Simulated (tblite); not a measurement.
# Geometry relaxation of C₆H₁₂FNSi (part 1 of 4)

The run: geometry relaxation of C₆H₁₂FNSi. Method and program: GFN2-xTB geometry optimisation, gas phase (tblite 0.8.0).

It belongs to a series of runs on one base structure; here: C replaced by Si.

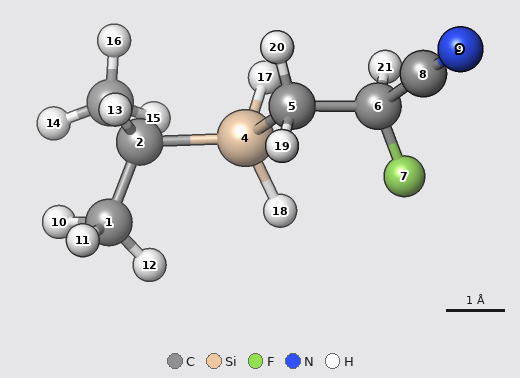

**Figure 1.** The starting structure (ball-and-stick view, seen at a tilt; atoms are numbered from 1 in the order of the input). Bond lengths as drawn: C–C 1.45 to 1.53 Å, C–F 1.36 Å, C–H 1.10 to 1.13 Å, C–N 1.16 Å, C–Si 1.85 to 1.88 Å and H–Si 1.47 to 1.48 Å.

### Input
```
{"job": {"kind": "relax", "xc": "GFN2-xTB", "basis": "xTB"}, "charge": 0, "multiplicity": 1}
C     -2.282200    -1.264600    -0.140400
C     -1.504400    -0.161600     0.528700
C     -2.359200     1.090800     0.443100
Si     0.074900     0.244600    -0.349500
C      1.608400    -0.276200     0.610800
C      2.771300     0.168500    -0.283500
F      2.754400    -0.418000    -1.512000
C      4.058300    -0.003800     0.372400
N      5.093700    -0.163600     0.876700
H     -3.359400    -0.913500    -0.174800
H     -2.324300    -2.198700     0.455900
H     -1.987000    -1.448000    -1.182200
H     -1.374900    -0.385100     1.617900
H     -3.434100     0.875400     0.480200
H     -2.101100     1.528900    -0.564500
H     -1.996800     1.788400     1.212900
H      0.165200     1.721800    -0.423500
H      0.152800    -0.322400    -1.699600
H      1.672500    -1.370000     0.755200
H      1.727100     0.241600     1.575400
H      2.635900     1.282600    -0.444800
```

The first line tells a small driver script what to run in tblite; the rest is the geometry in Å.

Run on 1 CPU thread, shared host.

Launch command:
```bash
OMP_NUM_THREADS=1 python <driver script> task.json out
```

### The program's output
```
step      E/eV     max force
  0    -769.29813    2.474
  1    -769.33007    8.060
  2    -769.50348    1.766
  3    -769.57015    0.894
  4    -769.59992    0.461
  5    -769.65051    1.137
  6    -769.67500    0.849
  7    -769.69909    0.367
  8    -769.71793    0.408
  9    -769.73651    0.537
 10    -769.75074    0.412
 11    -769.76248    0.228
 12    -769.77173    0.229
 13    -769.77950    0.326
 14    -769.78654    0.257
 15    -769.79293    0.206
 16    -769.79821    0.181
 17    -769.80268    0.191
 18    -769.80684    0.172
 19    -769.81107    0.218
 20    -769.81611    0.250
 21    -769.82284    0.258
 22    -769.83161    0.242
 23    -769.84145    0.204
 24    -769.85033    0.213
 25    -769.85730    0.190
 26    -769.86378    0.191
 27    -769.87166    0.199
 28    -769.88103    0.240
 29    -769.89080    0.252
 30    -769.89965    0.229
 31    -769.90296    0.227
 32    -769.90892    0.250
 33    -769.91402    0.124
 34    -769.91787    0.117
 35    -769.92350    0.137
 36    -769.92839    0.179
 37    -769.93477    0.193
 38    -769.94118    0.167
 39    -769.94638    0.140
 40    -769.95054    0.160
 41    -769.95503    0.180
 42    -769.96044    0.167
 43    -769.96585    0.139
 44    -769.96918    0.133
 45    -769.97233    0.129
 46    -769.97563    0.114
 47    -769.97806    0.090
 48    -769.97978    0.094
 49    -769.98107    0.087
 50    -769.98238    0.104
 51    -769.98368    0.090
 52    -769.98465    0.077
 53    -769.98558    0.075
 54    -769.98636    0.069
 55    -769.98713    0.089
 56    -769.98796    0.084
 57    -769.98891    0.085
 58    -769.98989    0.076
 59    -769.99071    0.060
 60    -769.99135    0.069
 61    -769.99188    0.073
 62    -769.99246    0.064
 63    -769.99318    0.070
 64    -769.99375    0.045
 65    -769.99428    0.045
 66    -769.99483    0.057
 67    -769.99555    0.088
 68    -769.99637    0.092
 69    -769.99700    0.055
 70    -769.99732    0.035
 71    -769.99750    0.033
 72    -769.99768    0.034
 73    -769.99790    0.036
 74    -769.99814    0.033
 75    -769.99834    0.034
 76    -769.99852    0.031
 77    -769.99868    0.026
 78    -769.99884    0.024
 79    -769.99897    0.027
 80    -769.99907    0.033
 81    -769.99916    0.026
 82    -769.99925    0.029
 83    -769.99933    0.032
 84    -769.99941    0.027
 85    -769.99948    0.031
 86    -769.99956    0.025
 87    -769.99966    0.030
 88    -769.99977    0.036
 89    -769.99988    0.031
 90    -770.00000    0.034
 91    -770.00015    0.032
 92    -770.00035    0.041
 93    -770.00056    0.043
 94    -770.00075    0.030
 95    -770.00097    0.028
 96    -770.00129    0.068
 97    -770.00178    0.077
 98    -770.00246    0.108
 99    -770.00311    0.061
100    -770.00373    0.097
101    -770.00435    0.083
102    -770.00534    0.128
103    -770.00621    0.167
104    -770.00720    0.113
105    -770.00825    0.125
106    -770.00938    0.092
107    -770.01007    0.161
108    -770.01131    0.218
109    -770.01218    0.213
110    -770.01348    0.085
111    -770.01469    0.079
112    -770.01588    0.071
113    -770.01682    0.085
114    -770.01742    0.079
115    -770.01804    0.118
116    -770.01863    0.061
117    -770.01954    0.066
118    -770.02020    0.092
119    -770.02097    0.109
120    -770.02136    0.031
121    -770.02161    0.037
122    -770.02183    0.032
123    -770.02216    0.046
124    -770.02246    0.054
125    -770.02288    0.046
126    -770.02336    0.038
127    -770.02391    0.041
128    -770.02446    0.046
129    -770.02504    0.046
130    -770.02568    0.055
131    -770.02627    0.040
132    -770.02668    0.044
133    -770.02692    0.036
134    -770.02716    0.045
135    -770.02751    0.046
136    -770.02801    0.050
137    -770.02846    0.045
138    -770.02887    0.052
139    -770.02927    0.045
140    -770.02969    0.052
141    -770.03003    0.057
142    -770.03029    0.028
143    -770.03046    0.032
144    -770.03064    0.037
145    -770.03082    0.033
146    -770.03096    0.024
147    -770.03106    0.034
148    -770.03115    0.022
149    -770.03125    0.030
150    -770.03136    0.030
151    -770.03145    0.030
152    -770.03153    0.030
153    -770.03161    0.022
154    -770.03169    0.022
155    -770.03178    0.028
156    -770.03187    0.027
157    -770.03195    0.021
158    -770.03204    0.020
159    -770.03211    0.020
160    -770.03218    0.023
161    -770.03225    0.021
162    -770.03231    0.021
163    -770.03239    0.024
164    -770.03249    0.020
165    -770.03257    0.030
166    -770.03262    0.025
167    -770.03266    0.018
168    -770.03270    0.017
169    -770.03275    0.018
170    -770.03282    0.025
171    -770.03289    0.025
172    -770.03298    0.020
173    -770.03308    0.024
174    -770.03321    0.031
175    -770.03338    0.031
176    -770.03356    0.020
177    -770.03375    0.021
178    -770.03392    0.024
179    -770.03406    0.026
180    -770.03419    0.027
181    -770.03432    0.027
182    -770.03445    0.027
183    -770.03459    0.027
184    -770.03472    0.022
185    -770.03483    0.024
186    -770.03496    0.038
187    -770.03517    0.046
188    -770.03549    0.052
189    -770.03578    0.038
190    -770.03602    0.028
191    -770.03620    0.027
192    -770.03634    0.032
193    -770.03643    0.028
194    -770.03651    0.029
195    -770.03655    0.024
196    -770.03657    0.019
197    -770.03661    0.016
198    -770.03665    0.014
199    -770.03670    0.014
200    -770.03675    0.015
201    -770.03682    0.017
202    -770.03689    0.015
203    -770.03695    0.015
204    -770.03701    0.016
205    -770.03706    0.019
206    -770.03710    0.019
207    -770.03714    0.015
208    -770.03717    0.011
209    -770.03719    0.012
210    -770.03722    0.014
211    -770.03725    0.016
212    -770.03729    0.016
213    -770.03733    0.018
214    -770.03738    0.018
215    -770.03742    0.016
216    -770.03746    0.012
217    -770.03748    0.012
218    -770.03750    0.011
219    -770.03752    0.014
220    -770.03755    0.018
221    -770.03758    0.017
222    -770.03762    0.013
223    -770.03767    0.017
224    -770.03774    0.022
225    -770.03784    0.029
226    -770.03794    0.024
227    -770.03803    0.020
228    -770.03808    0.029
229    -770.03814    0.018
230    -770.03818    0.015
231    -770.03820    0.011
232    -770.03821    0.009
```

### Trajectory as extended XYZ (Å, eV, eV/Å), 39 of the 233 frames kept, from step=0 to step=232
```
21
Properties=species:S:1:pos:R:3:forces:R:3 step=0 energy=-769.29813
C    -2.2822   -1.2646   -0.1404   -1.7990  -0.7160  -0.0270
C    -1.5044   -0.1616    0.5287   -0.7340  -0.2660   1.3190
C    -2.3592    1.0908    0.4431    0.8080   1.0190  -0.9660
Si    0.0749    0.2446   -0.3495    0.7340   0.3250  -0.3940
C     1.6084   -0.2762    0.6108    0.7230  -0.4390  -0.0670
C     2.7713    0.1685   -0.2835    0.0340   1.3510   0.8290
F     2.7544   -0.4180   -1.5120   -0.0030  -0.2260  -0.1230
C     4.0583   -0.0038    0.3724    2.1250  -0.5850   0.7290
N     5.0937   -0.1636    0.8767   -2.2460   0.3790  -0.9660
H    -3.3594   -0.9135   -0.1748    0.9670  -0.7040  -0.1780
H    -2.3243   -2.1987    0.4559    0.3910   0.4070  -0.6000
H    -1.9870   -1.4480   -1.1822   -0.0380  -0.1490   0.5210
H    -1.3749   -0.3851    1.6179   -0.0270  -0.0950  -0.7370
H    -3.4341    0.8754    0.4802    0.4600   0.4020   0.3380
H    -2.1011    1.5289   -0.5645   -0.9270  -0.0270   0.9920
H    -1.9968    1.7884    1.2129   -0.6400  -0.0230  -0.3490
H     0.1652    1.7218   -0.4235    0.1390  -0.0860  -0.0780
H     0.1528   -0.3224   -1.6996   -0.1190   0.0400   0.0440
H     1.6725   -1.3700    0.7552   -0.0180   0.5230   0.1140
H     1.7271    0.2416    1.5754   -0.1040  -0.3630  -0.3160
H     2.6359    1.2826   -0.4448    0.2730  -0.7680  -0.0870
21
Properties=species:S:1:pos:R:3:forces:R:3 step=6 energy=-769.67500
C    -2.3356   -1.2868   -0.1316   -0.0350  -0.1250  -0.0810
C    -1.5337   -0.1687    0.5305   -0.0730   0.1350   0.0680
C    -2.3351    1.1235    0.4295   -0.1680   0.2300   0.0130
Si    0.0944    0.2442   -0.3492   -0.0110   0.0290  -0.1080
C     1.6486   -0.2776    0.5975   -0.1020  -0.0320   0.1080
C     2.7993    0.2022   -0.2591    0.0170   0.0450  -0.0090
F     2.7595   -0.4200   -1.4840    0.0470  -0.1450  -0.2670
C     4.0867   -0.0201    0.3548   -0.4840   0.1360  -0.1800
N     5.0807   -0.1667    0.8856    0.7370  -0.1680   0.3860
H    -3.3790   -0.9848   -0.2025   -0.0350  -0.2120   0.0600
H    -2.2826   -2.2211    0.4179    0.0510  -0.0220   0.0660
H    -1.9928   -1.4770   -1.1390    0.0270  -0.0680  -0.2290
H    -1.3893   -0.4110    1.5884   -0.0670   0.0230  -0.0740
H    -3.3931    0.9392    0.5324   -0.3630  -0.0660   0.1950
H    -2.1927    1.5792   -0.5455   -0.0790   0.0990  -0.0230
H    -2.0546    1.8347    1.1959    0.1730   0.1450   0.0270
H     0.1934    1.7187   -0.4371    0.0910  -0.0890  -0.0320
H     0.1340   -0.3190   -1.7008   -0.0590   0.0040   0.0190
H     1.6950   -1.3501    0.7664    0.1550  -0.0680  -0.0860
H     1.7148    0.2041    1.5670    0.0200   0.0710   0.1450
H     2.6731    1.2740   -0.4631    0.1590   0.0780   0.0030
21
Properties=species:S:1:pos:R:3:forces:R:3 step=12 energy=-769.77173
C    -2.3399   -1.3091   -0.1556   -0.0360   0.0580   0.0420
C    -1.5897   -0.1331    0.5004    0.1310  -0.0440   0.0160
C    -2.4010    1.1713    0.4472    0.1020  -0.1200  -0.0700
Si    0.0832    0.2376   -0.3508    0.0420   0.0150  -0.0040
C     1.6667   -0.2725    0.5998   -0.0470  -0.0050  -0.0790
C     2.8348    0.2045   -0.2572   -0.0140   0.0420   0.0570
F     2.7894   -0.4334   -1.4846    0.1030  -0.0010   0.0740
C     4.1190   -0.0236    0.3791   -0.1930  -0.0650  -0.1050
N     5.1132   -0.1947    0.9117    0.1710  -0.0440   0.1140
H    -3.4067   -1.1015   -0.1986   -0.0390   0.0510  -0.0100
H    -2.2293   -2.2286    0.4177    0.1610   0.0720  -0.0170
H    -2.0027   -1.5083   -1.1708   -0.0400   0.0710   0.0260
H    -1.4330   -0.3996    1.5520   -0.1030   0.1170  -0.0370
H    -3.4559    0.9779    0.6338    0.0310   0.0730   0.0730
H    -2.2966    1.6356   -0.5324   -0.2130  -0.0720   0.0020
H    -2.0342    1.8936    1.1781   -0.0570  -0.1640  -0.0240
H     0.2446    1.7011   -0.4600   -0.0170   0.0120  -0.0090
H     0.1018   -0.3248   -1.7057   -0.0030  -0.0240   0.0720
H     1.7594   -1.3501    0.7413   -0.0380   0.0480  -0.0130
H     1.7181    0.1957    1.5853    0.0560  -0.0250  -0.1280
H     2.7499    1.2792   -0.4765    0.0030   0.0030   0.0180
21
Properties=species:S:1:pos:R:3:forces:R:3 step=18 energy=-769.80684
C    -2.3401   -1.3041   -0.1620    0.0600   0.0360   0.0140
C    -1.6012   -0.1198    0.4831   -0.0520   0.0300   0.0150
C    -2.4299    1.1674    0.4400   -0.0270   0.0120   0.0340
Si    0.0818    0.2477   -0.3556   -0.0340  -0.0170   0.0580
C     1.6691   -0.2703    0.5805    0.0870   0.0210  -0.0220
C     2.8550    0.2054   -0.2523    0.0500  -0.0420   0.0070
F     2.8436   -0.4410   -1.4772    0.0260   0.0790   0.0440
C     4.1275   -0.0469    0.4051    0.0820   0.0250   0.0170
N     5.1274   -0.2220    0.9312   -0.1620  -0.0240  -0.0260
H    -3.4161   -1.1300   -0.1814    0.0720  -0.0160   0.0990
H    -2.1505   -2.2079    0.4126   -0.0270  -0.0480  -0.0860
H    -2.0246   -1.4857   -1.1871   -0.0240   0.0580   0.0070
H    -1.4783   -0.3570    1.5443    0.0630  -0.0330  -0.0190
H    -3.4705    0.9915    0.7093    0.0230  -0.1070   0.0240
H    -2.4142    1.6272   -0.5454   -0.0160  -0.0390   0.0110
H    -2.0218    1.8697    1.1626    0.0000   0.1380  -0.1020
H     0.2561    1.7044   -0.4742   -0.0420   0.0780  -0.0190
H     0.0898   -0.3451   -1.6916    0.0220  -0.0360  -0.0450
H     1.7659   -1.3473    0.7184   -0.0820   0.0190  -0.0040
H     1.7368    0.1959    1.5637   -0.0300  -0.0200  -0.0110
H     2.7852    1.2846   -0.4697    0.0120  -0.1140   0.0030
21
Properties=species:S:1:pos:R:3:forces:R:3 step=24 energy=-769.85033
C    -2.3131   -1.2832   -0.1562   -0.0250  -0.0330  -0.0550
C    -1.5957   -0.0884    0.4844    0.0060  -0.0330  -0.0060
C    -2.4734    1.1660    0.4413    0.0180  -0.0200   0.0320
Si    0.0818    0.2802   -0.3648   -0.0110   0.0580  -0.1020
C     1.6753   -0.2629    0.5472   -0.0550  -0.0010   0.0450
C     2.8942    0.1881   -0.2481   -0.0260   0.0380  -0.0670
F     2.9372   -0.4251   -1.4841   -0.1110  -0.1140  -0.0670
C     4.1470   -0.0704    0.4356   -0.0360  -0.1470   0.1500
N     5.1163   -0.2955    0.9963    0.0200   0.0230   0.0180
H    -3.3913   -1.1601   -0.0723   -0.0120  -0.0500   0.0390
H    -2.0471   -2.2194    0.3314    0.0680   0.0610   0.0060
H    -2.0736   -1.3865   -1.2106   -0.0670   0.0620  -0.0610
H    -1.4784   -0.3281    1.5435    0.1410   0.0110   0.0720
H    -3.4634    0.9282    0.8327    0.0430   0.1230   0.0150
H    -2.5921    1.5632   -0.5659    0.0390  -0.1410   0.0190
H    -2.0273    1.9453    1.0591   -0.1040  -0.0120  -0.0510
H     0.2202    1.7445   -0.5059    0.0060  -0.0720  -0.0310
H     0.0972   -0.3863   -1.6723    0.0120   0.0870  -0.0050
H     1.7024   -1.3413    0.6861    0.0890  -0.0740  -0.0360
H     1.7444    0.1877    1.5345   -0.0070   0.0400   0.0870
H     2.8307    1.2610   -0.4578    0.0130   0.1930   0.0000
21
Properties=species:S:1:pos:R:3:forces:R:3 step=31 energy=-769.90296
C    -2.2881   -1.2564   -0.1545    0.0930   0.1070   0.0890
C    -1.5769   -0.0633    0.4977    0.1480   0.0320  -0.0540
C    -2.5112    1.1483    0.4511    0.1400  -0.1310   0.0350
Si    0.0792    0.3136   -0.3948    0.0700   0.1090  -0.1620
C     1.6699   -0.2443    0.5267   -0.2140   0.0040   0.0320
C     2.9135    0.1823   -0.2384   -0.1250  -0.0020  -0.0090
F     2.9507   -0.4368   -1.4708   -0.0200  -0.0260  -0.0820
C     4.1151   -0.1482    0.5007    0.1610   0.0850  -0.0450
N     5.0698   -0.3731    1.0854   -0.0040  -0.0830   0.0900
H    -3.3460   -1.2401    0.0804   -0.1600  -0.0210   0.1210
H    -1.8834   -2.1935    0.2057    0.1270  -0.1460  -0.0250
H    -2.1974   -1.2301   -1.2370   -0.0010   0.0190  -0.0100
H    -1.3739   -0.3020    1.5484   -0.1550  -0.0100  -0.0320
H    -3.4299    0.9326    0.9829   -0.1980  -0.0890   0.0650
H    -2.7571    1.3732   -0.5782   -0.0580   0.0880  -0.1650
H    -2.0845    2.0348    0.9052    0.2140   0.0460   0.0160
H     0.1892    1.7777   -0.5739    0.0500  -0.1190   0.0090
H     0.1148   -0.3699   -1.6960   -0.0280   0.0920   0.0400
H     1.6924   -1.3300    0.6253   -0.0030  -0.0080   0.0540
H     1.7344    0.1799    1.5276   -0.0360  -0.0020   0.0360
H     2.9105    1.2621   -0.4391    0.0000   0.0540  -0.0030
21
Properties=species:S:1:pos:R:3:forces:R:3 step=37 energy=-769.93477
C    -2.2612   -1.2431   -0.1348    0.0090  -0.0920  -0.0590
C    -1.5480   -0.0451    0.4921   -0.0490  -0.0810   0.0320
C    -2.5216    1.1304    0.4488    0.0200   0.0140  -0.0670
Si    0.0842    0.3459   -0.4378    0.0080  -0.0930   0.1450
C     1.6454   -0.2309    0.5213    0.1190   0.0020  -0.0280
C     2.9115    0.1794   -0.2289    0.0440   0.0300   0.0100
F     2.9376   -0.4420   -1.4657    0.0210   0.0750   0.0730
C     4.1095   -0.1710    0.5210   -0.1210  -0.0880   0.0300
N     5.0165   -0.4460    1.1591   -0.0210   0.0110  -0.0400
H    -3.2935   -1.3011    0.2178    0.1550  -0.0910   0.0690
H    -1.7538   -2.1785    0.0943   -0.0350   0.0330  -0.0120
H    -2.2944   -1.1274   -1.2157   -0.0540  -0.0570  -0.0290
H    -1.3465   -0.2849    1.5414    0.0150   0.0470   0.0120
H    -3.4025    0.9240    1.0583    0.0810   0.0150   0.0100
H    -2.8571    1.2663   -0.5767    0.0070   0.1420  -0.0130
H    -2.0699    2.0551    0.7966    0.0130   0.0060   0.0140
H     0.1969    1.7950   -0.6212    0.0590   0.1170  -0.0040
H     0.1157   -0.3287   -1.7333   -0.0290  -0.0050  -0.0850
H     1.6722   -1.3192    0.6089   -0.0890   0.0290   0.0460
H     1.7000    0.1764    1.5323   -0.0470   0.0190  -0.0710
H     2.9500    1.2623   -0.4238   -0.1070  -0.0310  -0.0310
```

Time and hardware: the GFN2-xTB geometry optimisation behind this (21 atoms in its input) needed 3.5 s on one thread of Arm Neoverse N1, with a peak memory of 0.18 GiB. The machine was shared with other jobs, which can slow a run.
